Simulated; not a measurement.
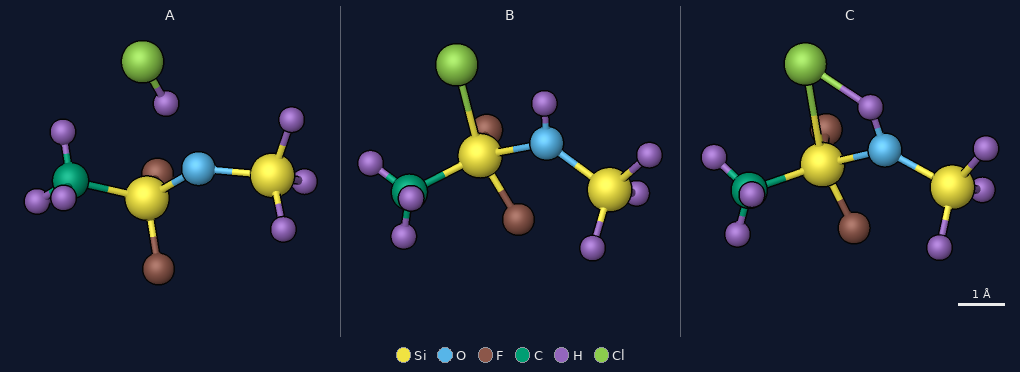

Three geometries of CH7ClF2OSi2: a saddle point and the two minima that it joins, in shuffled order. The picture is a ball-and-stick view, seen at a tilt. Sticks join atoms that are closer than about 1.2 times the sum of their covalent radii (a little more with hydrogen).

Stationary points at PBE0-D4/def2-TZVP, single-point energies with PBE-QIDH, wB97X-V, B3LYP-D4, PBE-D4 (def2-TZVPP where no basis is named). The energies are electronic, without zero-point or thermal terms, and both ends are the minima reached downhill from the saddle, with any fragments still in contact.

Question: Identify the saddle point and describe the reaction.

Answer: Frame C is the saddle point. Counted by bonded pieces, A holds CH₆F₂OSi₂ + HCl and B holds CH₇ClF₂OSi₂. From A over the saddle to B, bonds form: Cl–Si (4.14 → 2.52 → 2.23 Å), H–O (1.97 → 1.06 → 0.97 Å). A bond breaks: Cl–H (1.29 → 1.75 → 2.22 Å). The saddle has one imaginary mode, 198i cm⁻¹. With PBE-QIDH the barrier is 24.8 kcal/mol from A and 2.5 kcal/mol from B, and B lies 22.4 kcal/mol above A. By Pauling bond orders of the changing bonds the saddle lies closer to B, the higher end, as Hammond's postulate suggests.

```tsv
level	barrier from A (kcal/mol)	barrier from B (kcal/mol)	B less A (kcal/mol)
PBE-QIDH	24.8	2.5	22.4
wB97X-V	25.4	2.9	22.5
B3LYP-D4	26.5	1.2	25.3
PBE-D4	21.1	0.7	20.4
```

Cost: 15 timed runs behind this (inputs of 14 atoms) took 1.4 s to 2.2 min of wall time each (median 3.7 s), on one NVIDIA H100 GPU, with 4 threads of AMD EPYC 7R13. Among them: B3LYP-D4/def2-TZVPP (3 runs), 1.4 to 3.7 s each; PBE0-D4/def2-TZVP vibrational analysis (3 runs), 64 s to 2.2 min each. The times give a sense of scale, and aren't a controlled comparison. The hosts and some GPUs were shared, and the program was a development build.
